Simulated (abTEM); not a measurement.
# HfIr₃ along [110]: contrast against defocus

HfIr₃, cubic, space group Pm3̄m (No. 221); a = 3.965 Å. Simulated picture (abTEM, multislice) for a parallel beam of 100 keV electrons through 22 Å of crystal, with a spherical aberration of −15 µm and a 35 mrad aperture. Underfocus counts as positive. On the right, the intensity at the marked columns in five pictures at separate settings of the focus.

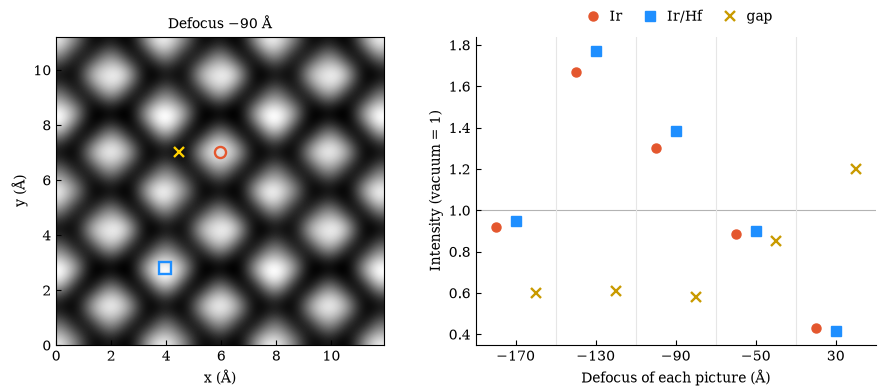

The Ir/Hf column is dark at a defocus of 30 Å (0.41 of the vacuum level) and bright at −130 Å (1.77). Whether atoms look dark or bright is a matter of focus, which is why such pictures are read beside a simulation. In the picture shown, the darkest of these places is the gap between the columns (0.58) and the brightest the Ir/Hf column (1.39). Whether HfIr₃ takes this structure at room conditions isn't tested here.

Run time: 7.6 s on 1 thread of Arm Neoverse N1, shared host (abTEM, HRTEM image, HfIr3).
